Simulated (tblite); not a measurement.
Geometry relaxation of AsF₄

- system: AsF₄, multiplicity 2, SMILES F[As](F)(F)F
- method: GFN2-xTB geometry optimisation, gas phase (tblite 0.8.0)

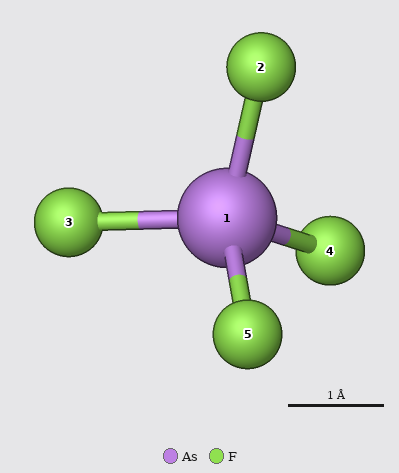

Fig. 1: The structure as given in the input (ball-and-stick view, seen at a tilt; atoms are numbered from 1 in the order of the input).

## Key numbers

```json
{"quantity": "outcome", "value": "converged"}
{"quantity": "total energy", "value": "−580.0155 eV"}
{"quantity": "hardware", "value": "1 CPU thread, shared host"}
{"quantity": "peak memory", "value": "0.18 GiB"}
```

## Input
```
{"job": {"kind": "relax", "xc": "GFN2-xTB", "basis": "xTB"}, "charge": 0, "multiplicity": 2}
As     0.483041     0.004227    -0.865094
F      1.794765     1.040732    -1.400646
F     -0.749974     0.971104    -0.061435
F     -0.234118    -0.815144    -2.257607
F      1.099207    -1.200100     0.268747
```

The first line tells a small driver script what to run in tblite; the rest is the geometry in Å.

Run as:
```bash
OMP_NUM_THREADS=1 python <driver script> task.json out
```

## The program's output
```
step      E/eV     max force
  0    -577.79221    3.353
  1    -578.28945    2.094
  2    -578.67207    0.567
  3    -578.70625    0.163
  4    -578.70842    0.068
  5    -578.70866    0.091
  6    -578.71151    0.300
  7    -578.69319    1.242
  8    -578.71820    0.611
  9    -578.72390    0.767
 10    -578.71966    1.266
 11    -578.73707    1.059
 12    -578.74064    1.121
 13    -578.75043    1.219
 14    -578.76261    1.215
 15    -578.85622    1.382
 16    -578.98011    1.313
 17    -579.36457    1.237
 18    -579.44651    1.449
 19    -579.48494    0.983
 20    -579.56645    0.851
 21    -579.59983    0.797
 22    -579.65797    0.811
 23    -579.69561    0.877
 24    -579.74851    0.711
 25    -579.78342    0.417
 26    -579.79451    0.395
 27    -579.80763    0.427
 28    -579.81954    0.490
 29    -579.82969    0.463
 30    -579.83662    0.332
 31    -579.83981    0.174
 32    -579.84131    0.133
 33    -579.84277    0.157
 34    -579.84463    0.171
 35    -579.84668    0.205
 36    -579.84857    0.199
 37    -579.85036    0.191
 38    -579.85281    0.206
 39    -579.85627    0.218
 40    -579.86004    0.195
 41    -579.86350    0.220
 42    -579.86783    0.268
 43    -579.88722    0.558
 44    -579.88674    0.816
 45    -579.90902    0.850
 46    -579.92806    0.862
 47    -579.96426    0.667
 48    -579.98267    0.513
 49    -579.99591    0.329
 50    -580.00670    0.124
 51    -580.01179    0.099
 52    -580.01427    0.082
 53    -580.01500    0.064
 54    -580.01538    0.034
 55    -580.01548    0.013
 56    -580.01550    0.004
```

## Trajectory as extended XYZ (Å, eV, eV/Å), 29 frames, from step=0 to step=56
```
5
Properties=species:S:1:pos:R:3:forces:R:3 step=0 energy=-577.79221
As    0.4830    0.0042   -0.8651   -0.0510  -0.0640   0.0100
F     1.7948    1.0407   -1.4006    2.4950   2.0080  -0.9920
F    -0.7500    0.9711   -0.0614   -2.2200   1.7770   1.4770
F    -0.2341   -0.8151   -2.2576   -1.3670  -1.5240  -2.6300
F     1.0992   -1.2001    0.2687    1.1430  -2.1970   2.1350
5
Properties=species:S:1:pos:R:3:forces:R:3 step=2 energy=-578.67207
As    0.4809    0.0016   -0.8647   -0.0190  -0.0200   0.0070
F     1.8891    1.1171   -1.4379    0.4110   0.3520  -0.1460
F    -0.8330    1.0377   -0.0059   -0.3110   0.2550   0.2220
F    -0.2862   -0.8728   -2.3572   -0.2500  -0.2550  -0.4400
F     1.1422   -1.2827    0.3496    0.1700  -0.3320   0.3570
5
Properties=species:S:1:pos:R:3:forces:R:3 step=4 energy=-578.70842
As    0.4799    0.0005   -0.8643   -0.0080  -0.0080   0.0050
F     1.9159    1.1397   -1.4477    0.0210   0.0470   0.0160
F    -0.8543    1.0550    0.0090    0.0540  -0.0390  -0.0150
F    -0.3022   -0.8894   -2.3858   -0.0490  -0.0210  -0.0330
F     1.1535   -1.3049    0.3728   -0.0180   0.0200   0.0270
5
Properties=species:S:1:pos:R:3:forces:R:3 step=6 energy=-578.71151
As    0.4780   -0.0015   -0.8633    0.0230   0.0040  -0.0140
F     1.9272    1.1561   -1.4461   -0.0680   0.0190   0.0910
F    -0.8464    1.0498    0.0088    0.2210  -0.1790  -0.0950
F    -0.3177   -0.8983   -2.4002   -0.0700   0.0100   0.0420
F     1.1518   -1.3053    0.3848   -0.1060   0.1460  -0.0240
5
Properties=species:S:1:pos:R:3:forces:R:3 step=8 energy=-578.71820
As    0.4752   -0.0048   -0.8616    0.0810   0.0200  -0.0400
F     1.9439    1.1820   -1.4422   -0.1940  -0.0250   0.1960
F    -0.8306    1.0388    0.0071    0.4430  -0.3700  -0.2000
F    -0.3430   -0.9120   -2.4222   -0.1000   0.0510   0.1450
F     1.1474   -1.3033    0.4028   -0.2300   0.3240  -0.1010
5
Properties=species:S:1:pos:R:3:forces:R:3 step=10 energy=-578.71966
As    0.4639   -0.0210   -0.8536    0.4790   0.0020  -0.1740
F     2.0192    1.3051   -1.4192   -0.7690  -0.4430   0.5060
F    -0.7453    0.9784   -0.0053    0.8810  -0.7930  -0.4170
F    -0.4660   -0.9761   -2.5238    0.0310   0.2920   0.6600
F     1.1212   -1.2856    0.4859   -0.6210   0.9410  -0.5750
5
Properties=species:S:1:pos:R:3:forces:R:3 step=12 energy=-578.74064
As    0.4695   -0.0142   -0.8573    0.2740   0.0350  -0.1120
F     1.9845    1.2494   -1.4291   -0.5110  -0.2160   0.4040
F    -0.7827    1.0048   -0.0001    0.7990  -0.6930  -0.3710
F    -0.4106   -0.9468   -2.4774   -0.0820   0.1700   0.4190
F     1.1323   -1.2923    0.4479   -0.4800   0.7060  -0.3400
5
Properties=species:S:1:pos:R:3:forces:R:3 step=14 energy=-578.76261
As    0.4683   -0.0241   -0.8548    0.4690   0.0160  -0.1950
F     2.0115    1.3001   -1.4153   -0.7140  -0.3960   0.5020
F    -0.7389    0.9734   -0.0079    0.8560  -0.7700  -0.3880
F    -0.4639   -0.9722   -2.5173   -0.0140   0.2480   0.5980
F     1.1160   -1.2764    0.4794   -0.5980   0.9010  -0.5170
5
Properties=species:S:1:pos:R:3:forces:R:3 step=16 energy=-578.98011
As    0.5023   -0.0701   -0.8645    1.0880  -0.1730  -0.7140
F     2.0297    1.3941   -1.3543   -0.9050  -0.7050   0.5780
F    -0.5956    0.8685   -0.0380    0.2400  -0.2710   0.0130
F    -0.5860   -1.0129   -2.5774    0.1050   0.2800   0.7390
F     1.0425   -1.1788    0.5182   -0.5280   0.8700  -0.6160
5
Properties=species:S:1:pos:R:3:forces:R:3 step=18 energy=-579.44651
As    0.6441   -0.1420   -0.9588    0.1810   0.6480  -1.2830
F     1.8863    1.3307   -1.2360   -0.2610  -0.2240   0.5110
F    -0.4498    0.7614   -0.0765   -0.2150   0.3120  -0.4610
F    -0.6143   -0.9671   -2.4826   -0.2880   0.0020   0.2290
F     0.9266   -0.9821    0.4377    0.5820  -0.7380   1.0040
5
Properties=species:S:1:pos:R:3:forces:R:3 step=20 energy=-579.56645
As    0.6798   -0.1218   -1.0335   -0.0680   0.1110   0.2780
F     1.8452    1.3028   -1.1905   -0.1240  -0.0180   0.3810
F    -0.4378    0.7583   -0.1054    0.0410   0.1100  -0.8430
F    -0.6290   -0.9571   -2.4506   -0.3400   0.0530   0.1000
F     0.9347   -0.9814    0.4640    0.4920  -0.2570   0.0830
5
Properties=species:S:1:pos:R:3:forces:R:3 step=22 energy=-579.65797
As    0.7079   -0.1049   -1.0723    0.0910  -0.5360   0.6010
F     1.8116    1.2974   -1.1153    0.0150   0.0320   0.1970
F    -0.4133    0.7565   -0.1998   -0.2830   0.1840  -0.4900
F    -0.6903   -0.9536   -2.4312   -0.1350   0.1800   0.1540
F     0.9770   -0.9944    0.5025    0.3120   0.1390  -0.4620
5
Properties=species:S:1:pos:R:3:forces:R:3 step=24 energy=-579.74851
As    0.7319   -0.1237   -1.0600    0.1460  -0.6840   0.1320
F     1.7786    1.2806   -1.0360    0.3200   0.1350   0.1240
F    -0.4300    0.7805   -0.3275   -0.4720   0.0320   0.0030
F    -0.7399   -0.9282   -2.3888   -0.0420   0.1430   0.1400
F     1.0523   -1.0084    0.4962    0.0480   0.3740  -0.3990
5
Properties=species:S:1:pos:R:3:forces:R:3 step=26 energy=-579.79451
As    0.7524   -0.1694   -1.0437   -0.1080   0.0110  -0.2870
F     1.7707    1.2728   -0.9823    0.3800  -0.0040   0.1080
F    -0.4537    0.7862   -0.4024   -0.2520  -0.2450   0.0620
F    -0.7668   -0.9029   -2.3516   -0.0150   0.0260   0.1070
F     1.0904   -0.9858    0.4639   -0.0050   0.2120   0.0090
5
Properties=species:S:1:pos:R:3:forces:R:3 step=28 energy=-579.81954
As    0.7583   -0.1889   -1.0692   -0.1900   0.4470  -0.0630
F     1.7971    1.2709   -0.9552    0.1780  -0.1600   0.0400
F    -0.4686    0.7536   -0.4100   -0.0340  -0.2480  -0.1100
F    -0.7774   -0.8935   -2.3309   -0.0050  -0.0360   0.0730
F     1.0836   -0.9412    0.4492    0.0520  -0.0030   0.0600
5
Properties=species:S:1:pos:R:3:forces:R:3 step=30 energy=-579.83662
As    0.7490   -0.1747   -1.0911   -0.0120   0.2840   0.1720
F     1.8322    1.2571   -0.9311   -0.0080  -0.1320   0.0210
F    -0.4983    0.7252   -0.4280    0.0630  -0.0580  -0.0700
F    -0.7853   -0.8877   -2.3087   -0.0380  -0.0950  -0.0070
F     1.0953   -0.9191    0.4428   -0.0040   0.0010  -0.1150
5
Properties=species:S:1:pos:R:3:forces:R:3 step=32 energy=-579.84131
As    0.7473   -0.1577   -1.0890    0.0960   0.0090   0.0270
F     1.8393    1.2458   -0.9222    0.0150  -0.0130   0.0570
F    -0.5069    0.7205   -0.4388   -0.0310   0.0910   0.0540
F    -0.7895   -0.8904   -2.3022   -0.0590  -0.1120  -0.0410
F     1.1027   -0.9174    0.4361   -0.0210   0.0250  -0.0970
5
Properties=species:S:1:pos:R:3:forces:R:3 step=34 energy=-579.84463
As    0.7546   -0.1452   -1.0842    0.0070  -0.0900  -0.1450
F     1.8451    1.2399   -0.9099    0.0530   0.0510   0.0850
F    -0.5103    0.7236   -0.4428   -0.0500   0.1320   0.0860
F    -0.8009   -0.9041   -2.3039   -0.0160  -0.0950  -0.0170
F     1.1045   -0.9134    0.4247    0.0060   0.0030  -0.0100
5
Properties=species:S:1:pos:R:3:forces:R:3 step=36 energy=-579.84857
As    0.7609   -0.1314   -1.0887   -0.1580  -0.0390  -0.1140
F     1.8618    1.2370   -0.8885    0.0150   0.0310   0.0750
F    -0.5172    0.7319   -0.4400    0.0600   0.0780   0.0100
F    -0.8177   -0.9307   -2.3085    0.0630  -0.0500   0.0440
F     1.1052   -0.9060    0.4097    0.0200  -0.0200  -0.0150
5
Properties=species:S:1:pos:R:3:forces:R:3 step=38 energy=-579.85281
As    0.7544   -0.1192   -1.1022   -0.1830   0.0650   0.0670
F     1.8770    1.2328   -0.8623   -0.0370  -0.0070   0.0270
F    -0.5220    0.7505   -0.4349    0.1540  -0.0150  -0.0830
F    -0.8248   -0.9606   -2.3068    0.0880  -0.0160   0.0920
F     1.1084   -0.9026    0.3903   -0.0220  -0.0270  -0.1030
5
Properties=species:S:1:pos:R:3:forces:R:3 step=40 energy=-579.86004
As    0.7306   -0.0966   -1.1227   -0.0170   0.1180   0.1380
F     1.8893    1.2186   -0.8168   -0.0150   0.0450  -0.0340
F    -0.5210    0.7915   -0.4318    0.1000  -0.0800  -0.1110
F    -0.8199   -1.0086   -2.2890    0.0490   0.0000   0.1380
F     1.1138   -0.9041    0.3443   -0.1170  -0.0830  -0.1310
5
Properties=species:S:1:pos:R:3:forces:R:3 step=42 energy=-579.86783
As    0.7053   -0.0623   -1.1413    0.1960   0.0280  -0.0690
F     1.8989    1.2013   -0.7698    0.0890   0.1870  -0.0370
F    -0.5163    0.8328   -0.4332   -0.0990  -0.0190  -0.0240
F    -0.8038   -1.0587   -2.2523   -0.0010  -0.0080   0.1760
F     1.1089   -0.9123    0.2806   -0.1850  -0.1890  -0.0460
5
Properties=species:S:1:pos:R:3:forces:R:3 step=44 energy=-579.88674
As    0.6072    0.1017   -1.2355    0.6840  -0.2990  -0.3300
F     1.9579    1.1375   -0.5778    0.0260   0.2370  -0.2730
F    -0.5114    1.0049   -0.4232   -0.5470   0.0870   0.2800
F    -0.7184   -1.2801   -2.0692    0.2470   0.3290   0.3370
F     1.0578   -0.9631   -0.0103   -0.4100  -0.3540  -0.0140
5
Properties=species:S:1:pos:R:3:forces:R:3 step=46 energy=-579.92806
As    0.6257    0.0725   -1.2224    0.5120  -0.2160  -0.6600
F     1.9325    1.1497   -0.6290    0.3020   0.3720   0.0000
F    -0.5090    0.9665   -0.4266   -0.5950   0.1700   0.2750
F    -0.6953   -1.2182   -2.0570    0.0190   0.0820   0.2610
F     1.0390   -0.9696    0.0191   -0.2380  -0.4090   0.1240
5
Properties=species:S:1:pos:R:3:forces:R:3 step=48 energy=-579.98267
As    0.6370    0.0766   -1.2585   -0.0660   0.0450  -0.3500
F     1.9603    1.1446   -0.6293    0.2730   0.4080   0.1480
F    -0.5656    0.9324   -0.4423   -0.0240   0.0400  -0.0200
F    -0.6476   -1.1715   -1.9576   -0.1470  -0.1110   0.0560
F     1.0088   -0.9812   -0.0283   -0.0360  -0.3820   0.1650
5
Properties=species:S:1:pos:R:3:forces:R:3 step=50 energy=-580.00670
As    0.6283    0.0759   -1.2790   -0.0400  -0.0680   0.0600
F     1.9910    1.1775   -0.6066   -0.0160   0.1160   0.0200
F    -0.5772    0.9360   -0.4605    0.1050  -0.0180  -0.0640
F    -0.6478   -1.1781   -1.9202   -0.0440   0.0220   0.0020
F     0.9986   -1.0105   -0.0497   -0.0050  -0.0520  -0.0180
5
Properties=species:S:1:pos:R:3:forces:R:3 step=52 energy=-580.01427
As    0.6381    0.0381   -1.2810    0.0630  -0.0090   0.0510
F     1.9762    1.2191   -0.5976   -0.0540  -0.0090  -0.0160
F    -0.5548    0.9312   -0.4980    0.0130   0.0150  -0.0030
F    -0.6657   -1.1555   -1.9097   -0.0100  -0.0010   0.0030
F     0.9992   -1.0321   -0.0297   -0.0120   0.0050  -0.0360
5
Properties=species:S:1:pos:R:3:forces:R:3 step=54 energy=-580.01538
As    0.6505    0.0317   -1.2786    0.0190   0.0260   0.0110
F     1.9576    1.2231   -0.5942    0.0000  -0.0050  -0.0050
F    -0.5429    0.9367   -0.5089   -0.0080  -0.0020  -0.0070
F    -0.6713   -1.1519   -1.9079   -0.0100  -0.0090   0.0010
F     0.9990   -1.0387   -0.0265    0.0000  -0.0090  -0.0010
5
Properties=species:S:1:pos:R:3:forces:R:3 step=56 energy=-580.01550
As    0.6535    0.0356   -1.2771   -0.0020   0.0030   0.0010
F     1.9566    1.2204   -0.5931    0.0010   0.0010   0.0010
F    -0.5443    0.9378   -0.5103    0.0010  -0.0010  -0.0020
F    -0.6727   -1.1536   -1.9074   -0.0010  -0.0010   0.0000
F     0.9998   -1.0394   -0.0281    0.0010  -0.0020   0.0010
```

Run time: the GFN2-xTB geometry optimisation behind this (5 atoms in its input) took 0.43 s of wall time on one thread of Arm Neoverse V2. The machine was shared with other jobs.
